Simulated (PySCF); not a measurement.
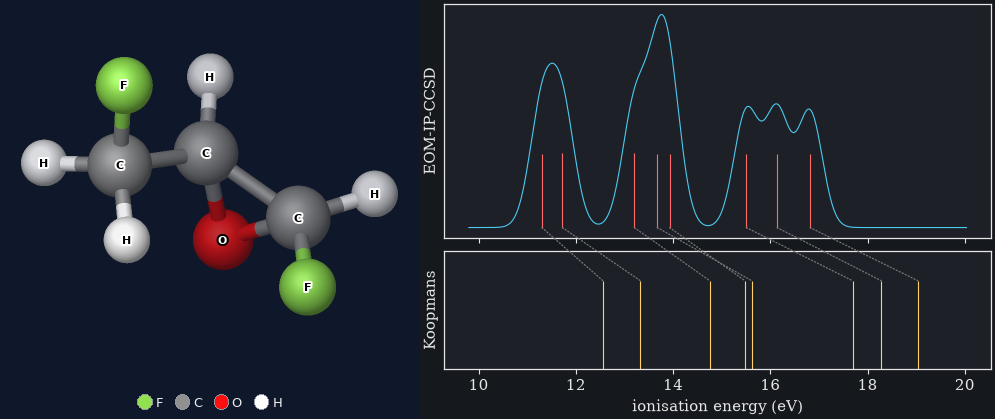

Valence photoelectron lines of C₃H₄F₂O, SMILES FC[C@@H]1O[C@@H]1F: vertical EOM-IP-CCSD/aug-cc-pVDZ (frozen core, PySCF 2.14.0, at a PBE0-D3(BJ)/def2-SVP geometry (no frequency check); 8 lines, one for each of the 8 highest orbitals, so a line of a deeper orbital can be missing among them) above, Hartree-Fock orbital energies with the sign turned below, non-relativistic; dotted lines join each line to its leading orbital. Stick heights are one-hole weights (summed over degenerate lines), not cross-sections; Gaussian width 0.60 eV.

Do correlation and relaxation change the order of the lines?

Yes: in order of rising energy the holes are HOMO, HOMO−1, HOMO−2, HOMO−4, HOMO−3, HOMO−5, HOMO−6, HOMO−7.

List the lines.

```tsv
hole	EOM-IP-CCSD (eV)	Koopmans (eV)	one-hole weight
HOMO	11.30	12.56	0.95
HOMO-1	11.72	13.32	0.96
HOMO-2	13.20	14.75	0.96
HOMO-4	13.67	15.62	0.95
HOMO-3	13.93	15.48	0.95
HOMO-5	15.50	17.69	0.95
HOMO-6	16.14	18.28	0.95
HOMO-7	16.81	19.03	0.95
```

Caveats: small basis, so the lines can lie some tenths of an eV too low; one conformer of a flexible molecule.

Time and hardware: the PySCF run behind this (10 atoms in its input) took 12 min (wall time) on one thread of Arm Neoverse V1, with a peak memory of 3.1 GiB. The host was shared with other jobs, which can slow a run.
